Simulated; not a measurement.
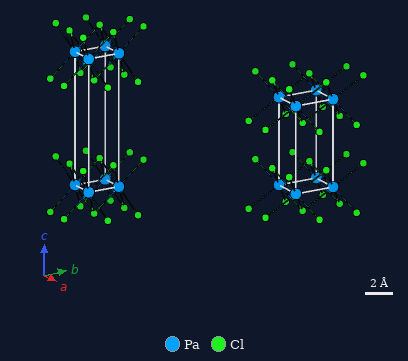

Two geometries of a crystal of PaCl₂ (built on the CdI2 type) (coarse preliminary run), drawn at one scale. One is the start of a relaxation, the other its converged end. The picture is a ball-and-stick view of the cell of the calculation, seen slightly off an axis.

Method: DFT PBE, scalar-relativistic, plane waves, PAW. Set-up: plane-wave cutoff 420 eV; k-point mesh 6 × 6 × 4; occupations gaussian; smearing width 0.05 eV; collinear spin; cell relaxed at fixed volume; force threshold 0.04 eV/Å; at most 40 steps.

Which geometry has the lower energy?

Answer. The left one is the relaxed one. After 12 accepted moves (15 points after the start) the energy has fallen by 427 meV per atom. The largest force component goes from 0.4 to 0.0022 eV/Å. The pressure goes from −6.38 to 0.02 GPa. The line search rejected the trial step at point 9 of the run. The SCF was repeated twice at an unchanged geometry on a basis and grid sized afresh for the cell, which shifted the energy by 51.1 meV per atom at most. The largest moves relative to the cell, 0.62 Å, are those of Cl atoms. Pa stays in place. The drawn cell changes at constant volume: a = b 4.229 → 3.433 Å (−18.8 %), c 6.822 → 10.349 Å (+51.7 %). Some distances before and after: Pa–Pa 4.229 → 3.433 Å, Cl–Pa 2.986 → 2.807 Å. Bond angles that change, for instance: Cl–Pa–Cl 90.2° → 75.4°, Pa–Cl–Pa 90.2° → 75.4°, Cl–Pa–Cl 89.8° → 104.6°. The space group stays P-3m1 (No. 164). The run may lie on a higher electronic state than the lowest, so the end point isn't shown to be the ground-state structure. The run took about 7 core-minutes on a shared host.
